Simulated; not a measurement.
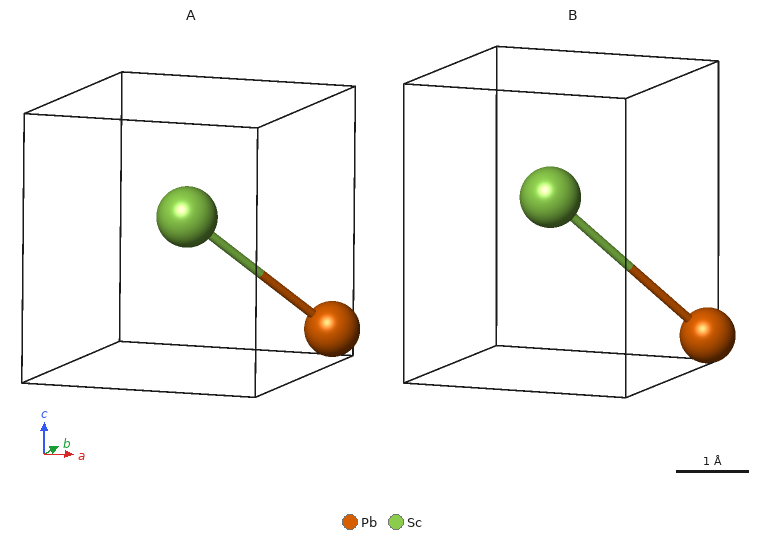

Two geometries of solid ScPb (a generated structure, set up in P1), drawn at one scale. One is the start of a relaxation, the other its converged end. Style: ball-and-stick. Shown: the cell of the calculation, reduced to other axes, slightly off an axis. Lengths and directions refer to the drawn axes.

Level of theory: DFT, PAW plane waves, PBE. Settings: plane-wave cutoff 420 eV; k-point mesh 5 × 5 × 5; occupations gaussian; smearing width 0.0649 eV; mesh shifted by (0.5, 0, 0); no spin polarisation; cell and atoms relaxed; at most 60 steps.

**Which of the two is the end point?**

Structure B is the relaxed one. The start is a swapped structure. The largest moves relative to the cell, 0.15 Å, are those of Pb and Sc atoms. Largest moves by element: Pb 0.15 Å, Sc 0.15 Å. The volume changes by +1.9 %, with a 3.527 → 3.361 Å (−4.7 %), b 3.626 → 3.485 Å (−3.9 %), c 3.830 → 4.259 Å (+11.2 %), α 88.7° → 90.0°, β 89.6° → 90.0°, γ 89.4° → 90.0°. Among the contacts that change: Pb–Sc 2.873 → 3.224 Å, Pb–Sc 3.431 → 3.224 Å, Pb–Sc 3.039 → 3.224 Å, Pb–Pb 3.527 → 3.361 Å. The space group (tolerance 0.01 Å) goes from P1 (No. 1) to Pmmm (No. 47). The energy falls by 114 meV per atom in 8 accepted moves (10 points after the start). The largest force component goes from 0.6 to under 0.0001 eV/Å. Pressure: 3.18 GPa at the start and 0.00 GPa at the end. At 2 points the geometry stayed and the basis and grid were re-selected for the new cell (energy shift of 0.2 meV per atom at most each time). Cost: 20 s on 2 threads of Intel(R) Xeon(R) 6975P-C (Granite Rapids) (shared host), peak memory 0.47 GiB.
